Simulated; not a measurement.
# BiP2: a trial structure relaxed, part 3 of 3

Where does BiP2 go from the start given, SiS2 type (I-42d, No. 122)?

DFT PBE, scalar-relativistic, plane waves, PAW.

## (5) Full relaxation (candidate A)

Input file input.yaml:

```yaml
crystal:
  lattice:
    - [-2.1394543202, 2.1394543202, 8.1551905133]
    - [2.1394543202, -2.1394543202, 8.1551905133]
    - [2.1394543202, 2.1394543202, -8.1551905133]
  atoms:
    - { symbol: Bi, position: [0.0, 0.0, 0.0] }
    - { symbol: Bi, position: [0.75, 0.25, 0.5] }
    - { symbol: P, position: [0.375, 0.5170520446, 0.6420520446] }
    - { symbol: P, position: [0.4829479554, 0.125, 0.8579479554] }
    - { symbol: P, position: [0.875, 0.7329479554, 0.3579479554] }
    - { symbol: P, position: [0.2670520446, 0.625, 0.1420520446] }
basis:
  ecutwfc: 420
kpoints:
  mp_grid: { grid: [12, 12, 12] }
hamiltonian:
  xc: pbe
scf:
  occupations: { method: gaussian, width: 0.1 }
output:
  forces: true
  stress: true
  eigenvalues: true
relax:
  adjacent_minimum: "off"
  f_tol: 0.01
  max_steps: 80
  cell: { stress_tol: 0.05 }
```

Started as:

```bash
$ dft run input.yaml --threads 1 --pin off --max-ram 2560MiB --backend cpu --events-out ev --progress --plain --runs-dir out
```

Log:

```text
Warning: RAYON_NUM_THREADS=1 ignored (pool sized by the plan → 1); use --threads N
basis.fft_grid_basis auto: the FFT boxes are laid along the combinations [[1, 0, 1], [0, 1, 1], [0, 0, 1]] of the cell's own vectors, 4.279, 4.279 and 8.698 Å long. The dense box has 30×30×60 points. Along the cell's own vectors, as sized, it would have 60×60×60, 4.00 times as many. Of the 8 symmetry operations that the crystal satisfies within crystal.symmetry.tolerance (time reversal apart; of a slab, those that keep its plane) the dense box along the cell's own vectors carries 8, and the one as laid loses 7 of those. basis.fft_grid_basis: typed keeps the cell's own vectors: state it where this run's energies or levels are differenced outside the engine with another run's, or held beside a run that keeps those vectors.
Engine: dft, aarch64-unknown-linux-gnu
Pseudopotentials: kind: paw
Pseudopotential: Bi, paw, valence charge 15, recommended cutoff 420 eV (normal), Bi.paw
Pseudopotential: P, paw, valence charge 5, recommended cutoff 420 eV (normal), P.paw
Functional definition: PBE
  parameter kappa = 0.804
  parameter beta = 0.06672455060314922
  exchange = pbe_x(kappa = kappa, mu = beta*pi^2/3)
  correlation = pbe_c(beta = beta)
Crystal: 6 atoms, lattice volume = 149.314 Å³
Basis set: ecut = 420 eV, 2923 PW (Γ), FFT grids on a1+a3, a2+a3, a3, exchange–correlation on 60×60×120 points (8 copies of the dense FFT grid, shifted against one another)
Bands: 31, of which v1, the nominal top of the filled ones, is band 25 counted from 1 (24 counted from 0)
Symmetry: 8 space group operations
Space group: I-42d (ITA 122), of the structure as read, at distance tolerance 5.3e-5 Å
k-points: 163 of 1728 (time reversal used)
Non-local potential: Bi, projectors of the file, l = 0: 2, l = 1: 2, l = 2: 2, l = 3: 2
Non-local potential: P, projectors of the file, l = 0: 2, l = 1: 2, l = 2: 2
PAW form: soft (Blöchl's): semilocal exchange-correlation on the pseudo side does not see the compensation charge
PAW one-centre angular grid: Bi, 590 points (default); XC on 64 Gauss nodes
PAW one-centre angular grid: P, 110 points (default); XC on 64 Gauss nodes
Initial density: superposition of atomic densities (neutral atoms: chi_scale 0, normalization atom), corrected by the library's trained network
Initial wavefunctions: pseudopotential atomic-orbital guess
Functional: x = pbe(κ = 0.804, μ = 0.2195149727645171), c = pbe(β = 0.06672455060314922)
SCF iter   1: F=—  HF=-27813.728848 eV  |F-HF|=—  |Δ(HF+E_count)|=         —  Δρ=2.43e-3  dr2=1.57e-2  ethr=1.77e-3  ⟨swp⟩=8.7  Hψ=26163  notcnv=0
preconditioner: auto → Kerker (q_TF=auto, 2.274 Å⁻¹)  [metal: Δε(μ)=0.028 eV  Ē_g=7.754 eV  σ=0.100 eV  W_gap=0.15  n_scr=32 (ndim 8)  ℏωp=16.6 eV  f_vac=0.000  D(μ)=2.58/eV (n_scr^D=12)]
SCF iter   2: F=—  HF=-27813.722738 eV  |F-HF|=—  |Δ(HF+E_count)|=   6.11e-3  Δρ=1.41e-3  dr2=5.00e-3  ethr=3.15e-5  ⟨swp⟩=3.2  Hψ=11370  notcnv=0
SCF iter   3: F=—  HF=-27813.722608 eV  |F-HF|=—  |Δ(HF+E_count)|=   1.30e-4  Δρ=3.59e-4  dr2=1.94e-4  ethr=1.00e-5  ⟨swp⟩=2.2  Hψ=6853  notcnv=0
SCF iter   4: F=—  HF=-27813.722576 eV  |F-HF|=—  |Δ(HF+E_count)|=   3.12e-5  Δρ=1.44e-4  dr2=4.43e-5  ethr=3.89e-7  ⟨swp⟩=2.0  Hψ=9016  notcnv=0
SCF iter   5: F=—  HF=-27813.722592 eV  |F-HF|=—  |Δ(HF+E_count)|=   1.54e-5  Δρ=4.42e-5  dr2=4.45e-6  ethr=8.85e-8  ⟨swp⟩=3.0  Hψ=8136  notcnv=0
SCF iter   6: F=—  HF=-27813.722595 eV  |F-HF|=—  |Δ(HF+E_count)|=   3.01e-6  Δρ=1.32e-5  dr2=4.32e-7  ethr=8.90e-9  ⟨swp⟩=2.3  Hψ=8568  notcnv=0
SCF iter   7: F=-27813.722595 eV  HF=-27813.722595 eV  |F-HF|=4.22e-9  |Δ(HF+E_count)|=   2.48e-9  Δρ=3.08e-6  dr2=1.65e-8  ethr=2.00e-10  ⟨swp⟩=11.9  Hψ=27658  notcnv=0
SCF 1 converged in 7 iterations: F = -27813.722595 eV  dr2 = 1.65e-8
relax step   1: F+E_penalty+E_count = -27813.72259470 eV  Δ(F+E_penalty+E_count) = +0.000e0 eV  max|allowed force component| = 8.645e-2 eV/Å  Δτ_max = 0.0000 Å  P = +0.236 GPa  Ω = 149.314 Å³  (7 SCF iters, dr2 threshold 1.00e-7 eV, accepted)
Crystal: 6 atoms, lattice volume = 150.161 Å³
Basis set: ecut = 420 eV, 2915 PW (Γ), FFT grids on a1+a3, a2+a3, a3, exchange–correlation on 60×60×120 points (8 copies of the dense FFT grid, shifted against one another)
Initial density: handed on by an earlier stage of this run
Initial wavefunctions: those handed on with the density
iter 1 solved again at ethr=2.10e-6 eV; its pass at ethr=3.10e-3 eV (dr2=1.05e-3 eV) is discarded
SCF iter   1: F=—  HF=-27813.735305 eV  |F-HF|=—  |Δ(HF+E_count)|=         —  Δρ=7.33e-4  dr2=1.02e-3  ethr=2.10e-6  ⟨swp⟩=2.8  Hψ=36025  notcnv=0
preconditioner: auto → Kerker (q_TF=auto, 2.271 Å⁻¹)  [metal: Δε(μ)=0.012 eV  Ē_g=7.724 eV  σ=0.100 eV  W_gap=0.07  n_scr=32 (ndim 8)  ℏωp=16.6 eV  f_vac=0.000  D(μ)=2.76/eV (n_scr^D=12)]
SCF iter   2: F=—  HF=-27813.735190 eV  |F-HF|=—  |Δ(HF+E_count)|=   1.15e-4  Δρ=4.35e-4  dr2=3.66e-4  ethr=2.04e-6  ⟨swp⟩=1.2  Hψ=5115  notcnv=0
SCF iter   3: F=—  HF=-27813.735137 eV  |F-HF|=—  |Δ(HF+E_count)|=   5.33e-5  Δρ=7.85e-5  dr2=1.75e-5  ethr=7.31e-7  ⟨swp⟩=2.2  Hψ=6697  notcnv=0
SCF iter   4: F=—  HF=-27813.735137 eV  |F-HF|=—  |Δ(HF+E_count)|=   9.89e-8  Δρ=2.61e-5  dr2=1.92e-6  ethr=3.51e-8  ⟨swp⟩=2.3  Hψ=7224  notcnv=0
SCF iter   5: F=-27813.735137 eV  HF=-27813.735137 eV  |F-HF|=8.71e-8  |Δ(HF+E_count)|=   5.43e-7  Δρ=8.37e-6  dr2=2.13e-7  ethr=1.08e-9  ⟨swp⟩=8.4  Hψ=25230  notcnv=0
SCF 2 converged in 5 iterations: F = -27813.735137 eV  dr2 = 2.13e-7
relax step   2: F+E_penalty+E_count = -27813.73513737 eV  Δ(F+E_penalty+E_count) = -1.254e-2 eV  max|allowed force component| = 9.933e-3 eV/Å  Δτ_max = 0.0205 Å  P = -0.161 GPa  Ω = 150.161 Å³  energy of the carried Pulay correction = -1.355e-4 eV  (5 SCF iters, dr2 threshold 5.42e-7 eV, accepted)
Crystal: 6 atoms, lattice volume = 149.896 Å³
Basis set: ecut = 420 eV, 2945 PW (Γ), FFT grids on a1+a3, a2+a3, a3, exchange–correlation on 60×60×120 points (8 copies of the dense FFT grid, shifted against one another)
iter 1 solved again at ethr=1.45e-5 eV; its pass at ethr=3.10e-3 eV (dr2=7.23e-3 eV) is discarded
SCF iter   1: F=—  HF=-27813.742873 eV  |F-HF|=—  |Δ(HF+E_count)|=         —  Δρ=2.06e-3  dr2=7.35e-3  ethr=1.45e-5  ⟨swp⟩=2.6  Hψ=37536  notcnv=0
preconditioner: auto → Kerker (q_TF=auto, 2.272 Å⁻¹)  [metal: Δε(μ)=0.009 eV  Ē_g=7.717 eV  σ=0.100 eV  W_gap=0.05  n_scr=32 (ndim 8)  ℏωp=16.6 eV  f_vac=0.000  D(μ)=2.56/eV (n_scr^D=12)]
SCF iter   2: F=—  HF=-27813.741975 eV  |F-HF|=—  |Δ(HF+E_count)|=   8.98e-4  Δρ=1.23e-3  dr2=3.01e-3  ethr=1.45e-5  ⟨swp⟩=1.2  Hψ=5090  notcnv=0
SCF iter   3: F=—  HF=-27813.741346 eV  |F-HF|=—  |Δ(HF+E_count)|=   6.29e-4  Δρ=2.28e-4  dr2=1.72e-4  ethr=6.03e-6  ⟨swp⟩=2.5  Hψ=7411  notcnv=0
SCF iter   4: F=—  HF=-27813.741352 eV  |F-HF|=—  |Δ(HF+E_count)|=   6.44e-6  Δρ=8.66e-5  dr2=1.84e-5  ethr=3.44e-7  ⟨swp⟩=2.4  Hψ=7187  notcnv=0
SCF iter   5: F=—  HF=-27813.741358 eV  |F-HF|=—  |Δ(HF+E_count)|=   6.10e-6  Δρ=2.33e-5  dr2=9.57e-7  ethr=3.68e-8  ⟨swp⟩=2.1  Hψ=7647  notcnv=0
SCF iter   6: F=-27813.741359 eV  HF=-27813.741359 eV  |F-HF|=4.37e-8  |Δ(HF+E_count)|=   1.03e-6  Δρ=5.63e-6  dr2=7.68e-8  ethr=1.20e-9  ⟨swp⟩=7.9  Hψ=23558  notcnv=0
SCF 3 converged in 6 iterations: F = -27813.741359 eV  dr2 = 7.68e-8
relax step   3: F+E_penalty+E_count = -27813.74135929 eV  Δ(F+E_penalty+E_count) = -6.222e-3 eV  max|allowed force component| = 1.010e-1 eV/Å  Δτ_max = 0.0450 Å  P = -0.393 GPa  Ω = 149.896 Å³  energy of the carried Pulay correction = -9.317e-5 eV  (6 SCF iters, dr2 threshold 6.00e-7 eV, accepted)
Crystal: 6 atoms, lattice volume = 149.537 Å³
Basis set: ecut = 420 eV, 2931 PW (Γ), FFT grids on a1+a3, a2+a3, a3, exchange–correlation on 60×60×120 points (8 copies of the dense FFT grid, shifted against one another)
iter 1 solved again at ethr=3.42e-6 eV; its pass at ethr=3.10e-3 eV (dr2=1.71e-3 eV) is discarded
SCF iter   1: F=—  HF=-27813.747345 eV  |F-HF|=—  |Δ(HF+E_count)|=         —  Δρ=1.04e-3  dr2=1.76e-3  ethr=3.42e-6  ⟨swp⟩=2.9  Hψ=37020  notcnv=0
preconditioner: auto → Kerker (q_TF=auto, 2.273 Å⁻¹)  [metal: Δε(μ)=0.014 eV  Ē_g=7.735 eV  σ=0.100 eV  W_gap=0.08  n_scr=32 (ndim 8)  ℏωp=16.6 eV  f_vac=0.000  D(μ)=2.65/eV (n_scr^D=12)]
SCF iter   2: F=—  HF=-27813.747105 eV  |F-HF|=—  |Δ(HF+E_count)|=   2.40e-4  Δρ=6.28e-4  dr2=7.67e-4  ethr=3.42e-6  ⟨swp⟩=1.2  Hψ=5088  notcnv=0
SCF iter   3: F=—  HF=-27813.746922 eV  |F-HF|=—  |Δ(HF+E_count)|=   1.84e-4  Δρ=1.14e-4  dr2=3.51e-5  ethr=1.53e-6  ⟨swp⟩=2.2  Hψ=7171  notcnv=0
SCF iter   4: F=—  HF=-27813.746929 eV  |F-HF|=—  |Δ(HF+E_count)|=   7.44e-6  Δρ=2.51e-5  dr2=1.85e-6  ethr=7.03e-8  ⟨swp⟩=2.4  Hψ=7526  notcnv=0
SCF iter   5: F=-27813.746930 eV  HF=-27813.746930 eV  |F-HF|=1.40e-7  |Δ(HF+E_count)|=   1.01e-6  Δρ=9.62e-6  dr2=1.92e-7  ethr=1.20e-9  ⟨swp⟩=8.4  Hψ=25339  notcnv=0
SCF 4 converged in 5 iterations: F = -27813.746930 eV  dr2 = 1.92e-7
relax step   4: F+E_penalty+E_count = -27813.74693014 eV  Δ(F+E_penalty+E_count) = -5.571e-3 eV  max|allowed force component| = 2.590e-3 eV/Å  Δτ_max = 0.0237 Å  P = -0.037 GPa  Ω = 149.537 Å³  energy of the carried Pulay correction = -3.575e-5 eV  (5 SCF iters, dr2 threshold 6.00e-7 eV, accepted)
Crystal: 6 atoms, lattice volume = 149.397 Å³
iter 1 solved again at ethr=2.06e-7 eV; its pass at ethr=3.10e-3 eV (dr2=1.03e-4 eV) is discarded
SCF iter   1: F=—  HF=-27813.747346 eV  |F-HF|=—  |Δ(HF+E_count)|=         —  Δρ=1.92e-4  dr2=6.39e-5  ethr=2.06e-7  ⟨swp⟩=3.6  Hψ=33776  notcnv=0
preconditioner: auto → Kerker (q_TF=auto, 2.273 Å⁻¹)  [metal: Δε(μ)=0.002 eV  Ē_g=7.737 eV  σ=0.100 eV  W_gap=0.01  n_scr=32 (ndim 8)  ℏωp=16.6 eV  f_vac=0.000  D(μ)=2.64/eV (n_scr^D=12)]
SCF iter   2: F=—  HF=-27813.747350 eV  |F-HF|=—  |Δ(HF+E_count)|=   4.06e-6  Δρ=1.15e-4  dr2=2.67e-5  ethr=1.28e-7  ⟨swp⟩=1.0  Hψ=5055  notcnv=0
SCF iter   3: F=—  HF=-27813.747343 eV  |F-HF|=—  |Δ(HF+E_count)|=   6.91e-6  Δρ=2.14e-5  dr2=1.36e-6  ethr=5.34e-8  ⟨swp⟩=2.5  Hψ=7140  notcnv=0
SCF iter   4: F=—  HF=-27813.747343 eV  |F-HF|=—  |Δ(HF+E_count)|=   1.26e-9  Δρ=6.52e-6  dr2=1.12e-7  ethr=2.72e-9  ⟨swp⟩=2.2  Hψ=6830  notcnv=0
SCF iter   5: F=-27813.747343 eV  HF=-27813.747343 eV  |F-HF|=6.86e-9  |Δ(HF+E_count)|=   5.02e-8  Δρ=1.94e-6  dr2=6.96e-9  ethr=1.14e-10  ⟨swp⟩=7.6  Hψ=24094  notcnv=0
SCF 5 converged in 5 iterations: F = -27813.747343 eV  dr2 = 6.96e-9
relax step   5: F+E_penalty+E_count = -27813.74734298 eV  Δ(F+E_penalty+E_count) = -4.128e-4 eV  max|allowed force component| = 1.618e-3 eV/Å  Δτ_max = 0.0036 Å  P = -0.011 GPa  Ω = 149.397 Å³  energy of the carried Pulay correction = -1.339e-5 eV  (5 SCF iters, dr2 threshold 5.72e-8 eV, accepted)
Initial wavefunctions: pseudopotential atomic-orbital guess (no wavefunctions were taken with the density)
iter 1 solved again at ethr=3.20e-7 eV; its pass at ethr=3.10e-3 eV (dr2=1.60e-4 eV) is discarded
SCF iter   1: F=—  HF=-27813.747035 eV  |F-HF|=—  |Δ(HF+E_count)|=         —  Δρ=1.45e-4  dr2=8.87e-7  ethr=3.20e-7  ⟨swp⟩=4.8  Hψ=43400  notcnv=0
preconditioner: auto → Kerker (q_TF=auto, 2.273 Å⁻¹)  [metal: Δε(μ)=0.001 eV  Ē_g=7.737 eV  σ=0.100 eV  W_gap=0.00  n_scr=32 (ndim 8)  ℏωp=16.6 eV  f_vac=0.000  D(μ)=2.64/eV (n_scr^D=12)]
SCF iter   2: F=—  HF=-27813.747403 eV  |F-HF|=—  |Δ(HF+E_count)|=   3.68e-4  Δρ=7.34e-5  dr2=2.37e-7  ethr=1.77e-9  ⟨swp⟩=2.5  Hψ=7565  notcnv=0
SCF iter   3: F=—  HF=-27813.747526 eV  |F-HF|=—  |Δ(HF+E_count)|=   1.23e-4  Δρ=1.06e-6  dr2=1.74e-9  ethr=4.74e-10  ⟨swp⟩=3.0  Hψ=8962  notcnv=0
SCF iter   4: F=—  HF=-27813.747526 eV  |F-HF|=—  |Δ(HF+E_count)|=  9.90e-10  Δρ=4.89e-7  dr2=4.80e-10  ethr=3.48e-12  ⟨swp⟩=2.3  Hψ=9481  notcnv=0
SCF iter   5: F=—  HF=-27813.747526 eV  |F-HF|=—  |Δ(HF+E_count)|=   1.79e-9  Δρ=1.96e-7  dr2=1.06e-10  ethr=1.00e-12  ⟨swp⟩=2.1  Hψ=6684  notcnv=0
SCF iter   6: F=-27813.747526 eV  HF=-27813.747526 eV  |F-HF|=1.82e-11  |Δ(HF+E_count)|=  2.58e-10  Δρ=5.37e-8  dr2=9.61e-12  ethr=1.00e-12  ⟨swp⟩=7.4  Hψ=21908  notcnv=0
SCF 6 converged in 6 iterations: F = -27813.747526 eV  dr2 = 9.61e-12
relax step   6: F+E_penalty+E_count = -27813.74752609 eV  Δ(F+E_penalty+E_count) = -1.831e-4 eV  max|allowed force component| = 1.609e-3 eV/Å  Δτ_max = 0.0000 Å  P = -0.009 GPa  Ω = 149.397 Å³  stress off target by 4.12e-2 GPa  SCF on the basis re-selected at this cell (its energy is not comparable with the rows above)  (6 SCF iters)
basis re-selected at this cell: Δ(F+E_penalty+E_count) = -1.831e-4 eV, ΔP = +0.002 GPa vs the last step (what re-selecting the basis moved, of the pressure what is left beyond the Pulay correction that the steps carried, after the strain that the cell walked since its last selection, with what the two solves' SCF thresholds leave and, on support functions, any second-order correction that the steps lacked; it is no measure of the basis error at this ecutwfc). This SCF's stress stands 4.12e-2 GPa from its target on what of the cell is left free (relax.cell.stress_tol is 5.00e-2 GPa) and its largest allowed force component is 1.61e-3 eV/Å (relax.f_tol is 1.00e-2 eV/Å): within both
SCF converged after 6 iterations
Free energy (F): -27813.747526 eV
Harris-Foulkes:  -27813.747526 eV  (|F-HF|=1.82e-11)
Internal energy: -27813.734339 eV  (E = F + TS)
E sigma→0 (E₀):  -27813.740933 eV
Entropy (-TS):   -0.013187 eV (-2.198 meV/atom)
Fermi energy:    8.357289 eV
--- Per-component energies (eV) ---
  E_band       = -224.460599
  E_kinetic    = 877.716311
  E_local      = -3559.477002  (includes V_loc(G=0)·N_el)
  E_nonlocal   = 1257.131257
  E_hartree    = 1164.727172
  E_xc         = -545.958334
  E_vxc        = -527.946414  (∫ρ·V_xc dr)
  E_paw        = -23602.573765  (= ΣΔE_a)
  E_vpaw       = -601.338248  (= ΣTr[D̂ρ^β])
  E_aug_tail   = -0.000860  (compensation charges beyond the density's cutoff)
  E_ewald      = -3405.299119
  E_smearing   = -0.013187  (= −TS)
  E_closure    = 0.000000  (closes the sum)
  Σ components = -27813.747526   (vs F -27813.747526, Δ=0.00e0)
--- Forces (eV/Å), atoms counted from 1 ---
  atom   1  Bi     0.00000000    -0.00000000    -0.00000000
  atom   2  Bi    -0.00000000     0.00000000     0.00000000
  atom   3  P     -0.00160897     0.00000000     0.00000000
  atom   4  P     -0.00000000     0.00160897     0.00000000
  atom   5  P      0.00160897    -0.00000000     0.00000000
  atom   6  P     -0.00000000    -0.00160897     0.00000000
  max |Σ_I F_I| component: 9.02e-17 eV/Å
--- Stress (GPa, compression-positive) ---
        0.006598       0.000000       0.000000
        0.000000       0.006598       0.000000
       -0.000000      -0.000000      -0.041169
  P = ⅓ Tr σ = -0.0093 GPa (-0.093 kbar)
--- Band table (eV; the first three rows and the last of 163) ---
  k-point 0: bands = ["-14.8667", "-14.8660", "-14.8625", "-14.8625", "-14.8580", "-14.8580", "-14.8575", "-14.8504", "-14.8464", "-14.8446", "-5.6514", "-4.3312", "-3.1315", "-0.8017", "1.2176", "1.2176", "2.7221", "3.2387", "5.1070", "5.5566", "5.5844", "5.5844", "6.3415", "7.6321", "7.6321", "8.4396", "9.6513", "9.6513", "10.8777", "11.4030", "12.0485"]
  k-point 1: bands = ["-14.8654", "-14.8647", "-14.8629", "-14.8628", "-14.8591", "-14.8585", "-14.8561", "-14.8499", "-14.8468", "-14.8451", "-5.5597", "-4.2597", "-3.1052", "-0.9954", "0.9251", "0.9260", "3.1113", "3.3631", "5.1280", "5.1417", "5.8111", "5.8494", "6.2939", "7.5189", "7.9106", "8.2686", "9.3887", "9.5693", "10.8740", "11.1394", "11.7075"]
  k-point 2: bands = ["-14.8644", "-14.8637", "-14.8622", "-14.8617", "-14.8599", "-14.8594", "-14.8541", "-14.8487", "-14.8478", "-14.8463", "-5.2869", "-4.0547", "-3.0350", "-1.4380", "0.3522", "0.3680", "3.2301", "3.9257", "4.6063", "5.2332", "5.9366", "6.3405", "6.6330", "7.4317", "7.7349", "7.9848", "8.7646", "9.7423", "10.6314", "10.9269", "11.1484"]
  k-point 162: bands = ["-14.8666", "-14.8666", "-14.8654", "-14.8654", "-14.8550", "-14.8550", "-14.8539", "-14.8539", "-14.8454", "-14.8454", "-5.1998", "-5.1998", "-1.8146", "-1.8146", "1.2054", "1.2054", "3.1625", "3.1625", "4.8924", "4.8924", "6.0381", "6.0381", "6.7605", "6.7605", "7.5203", "7.5203", "10.6437", "10.6437", "11.3041", "11.3041", "11.3460"]
--- Relaxed structure (5 steps of the walk, 5 accepted, 1 SCFs on fresh bases) ---
  F+E_penalty+E_count = -27813.74752609 eV   max|allowed force component| = 1.609e-3 eV/Å   (the final SCF, on the basis selected at the relaxed cell)
  cell:  # Å, volume = 149.3974 Å³
    - [-2.180194389698774, 2.180194389698774, 7.857646472097568]
    - [2.180194389698774, -2.180194389698774, 7.857646472097568]
    - [2.180194389698774, 2.180194389698774, -7.857646472097568]
  atoms:
    - { symbol: Bi, position: [1.5202972490445555e-19, 1.3513753324840476e-19, 2.8716725815286027e-19] }
    - { symbol: Bi, position: [0.7499999999999999, 0.25, 0.5] }
    - { symbol: P, position: [0.375, 0.5276658935964007, 0.6526658935964006] }
    - { symbol: P, position: [0.47233410640359946, 0.1250000000000001, 0.8473341064035995] }
    - { symbol: P, position: [0.875, 0.7223341064035994, 0.34733410640359935] }
    - { symbol: P, position: [0.2776658935964006, 0.625, 0.1526658935964007] }
```

Run time: 8.6 min. Hardware: 1 thread of Arm Neoverse V1, shared host; peak memory 0.8 GiB.

Relaxation path:

| step | energy from step 1 (eV/cell) | largest force component (eV/Å) | pressure (GPa) | volume (Å³) |
| --- | --- | --- | --- | --- |
| 1 | 0.0000 | 0.0865 | 0.24 | 149.31 |
| 2 | -0.0125 | 0.0099 | -0.16 | 150.16 |
| 3 | -0.0188 | 0.1010 | -0.39 | 149.90 |
| 4 | -0.0243 | 0.0026 | -0.04 | 149.54 |
| 5 | -0.0247 | 0.0016 | -0.01 | 149.40 |
| 6 | -0.0249 | 0.0016 | -0.01 | 149.40 |

Step 1 is the start. Step 6 repeats the geometry before it on a plane-wave basis chosen anew for that cell, so its energy need not be comparable with the rows above.

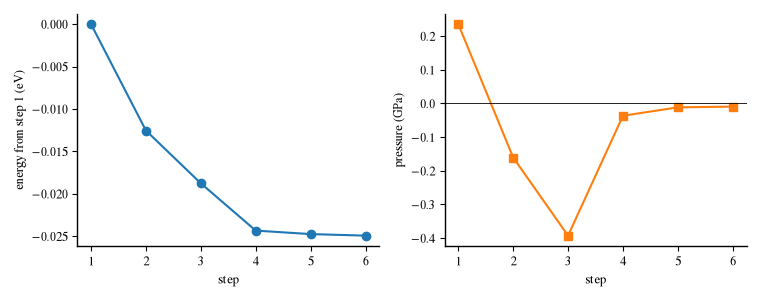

Energy and pressure along the relaxation.

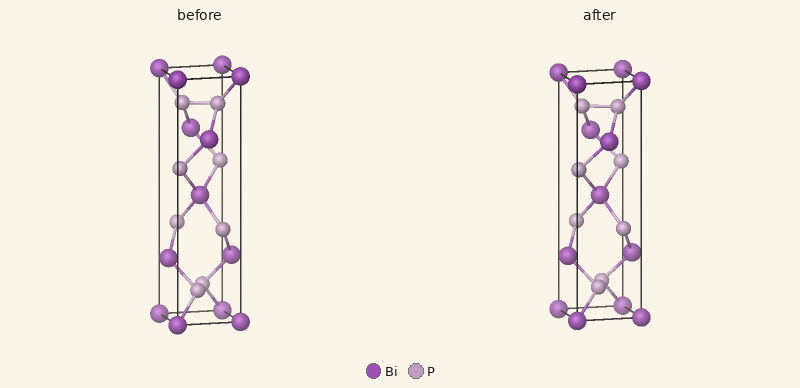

The structure before (left) and after (right) the relaxation, drawn at the same scale.

Lengths and angles in the start's conventional setting:

|  | before | after | change |
| --- | --- | --- | --- |
| a (Å) | 4.279 | 4.360 | +1.9 % |
| b (Å) | 4.279 | 4.360 | +1.9 % |
| c (Å) | 16.310 | 15.715 | -3.6 % |
| volume (Å³/atom) | 24.89 | 24.90 | +0.1 % |
| shortest distance (Å) | 2.330 | 2.340 | +0.4 % |
| space group (0.01 Å) | I-42d | I-42d | same |

Forces and stress were held to the start's 8 operations: a distortion of lower symmetry was not tested.

## (6) What came out

What follows sums up all 3 parts.

Formation energies count from the elements, computed with the same settings in runs not shown here.

Rows marked E are candidates relaxed earlier by the same steps.

| candidate | start | space group at the end | atoms | volume (Å³/atom) | energy above the lowest (meV/atom) | gap on the mesh (eV) | formation energy (eV/atom) |
| --- | --- | --- | --- | --- | --- | --- | --- |
| A | SiS2 type (I-42d, No. 122) | I-42d | 6 | 24.90 | 0.0 | 0.00 | +0.342 |
| E1 | fluorite type (Fm-3m, No. 225) | Fm-3m | 3 | 25.35 | 441.4 | 0.00 | +0.784 |

In words: The lowest is A, in I-42d; E1 follows 441 meV/atom higher. Other structures, not tried here, may lie lower. The lowest formation energy here, +0.34 eV/atom, is positive, so the elements lie lower than the structures tried; another structure of the compound can lie lower. The runs treat Bi without spin-orbit coupling.
